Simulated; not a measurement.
# The potential step between two gates: H-BN-H chair bilayer, AA

Two oppositely charged gates put a neutral stack in a displacement field D. The voltage between them is D/ε₀ times an electrical distance, shorter than the real one because the stack screens.

**Method.** Plane waves with PAW datasets (the program's set soft_2), PBEsol-D3(BJ); isolated slab, charged sheets 5 Å from the outer atoms behind model barriers, atoms held. Voltages count from the uncharged case.

| run | D/ε₀ (V/nm) | step in an electron's potential, upper less lower gate (eV) |
| --- | --- | --- |
| run 1 | −3.619 | −2.802 |
| run 2 | −1.810 | −1.378 |
| run 3 | 0.000 | 0.000 |
| run 4 | 1.810 | 1.351 |
| run 5 | 3.619 | 2.686 |
| run 6 | 5.428 | ? |

Q: Estimate the withheld value from the rows shown.

A least-squares line through the 5 rows shown has slope 0.7573 and intercept −0.0286; no row lies more than 0.033 eV off it. The size of the slope, 0.757 nm, is the electrical distance; the sheets are 1.718 nm apart, and screening reaches beyond the outer atoms. At 5.428 it gives 0.7573 × 5.428 + (−0.0286) = 4.082 eV, beyond the rows fitted. Rounding and scatter of the rows alone allow about ±0.049 eV there.

The run itself gives 3.989 eV: a miss of −0.093 eV, or 2.3 % of the value. Screening changes with the field.

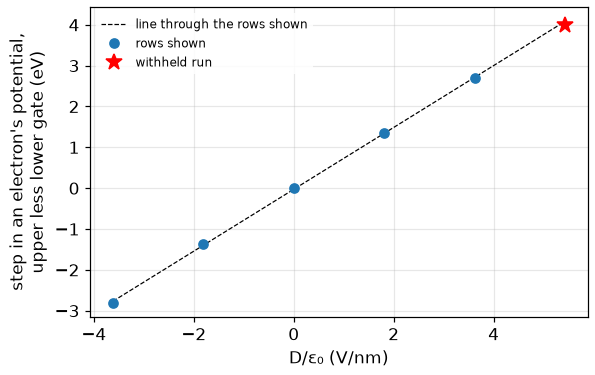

The fit and the withheld run.

Caveats: The gates are model sheets, not atoms.

Wall times in the study that this comes from, which may hold more runs than are used here (PBEsol-D3(BJ), BH2N, 8 atoms, cutoff 420 eV), all on 2 threads of Arm Neoverse N1, shared host:

| run | k-mesh | runs | wall time |
| --- | --- | --- | --- |
| cell relaxation | 12×12×1 | 1 | 65 s |
| SCF, bands and DOS | 36×36×1 | 3 | 1.8 to 2.6 min each |
| SCF and bands | 36×36×1 | 3 | 2.1 to 2.2 min each |
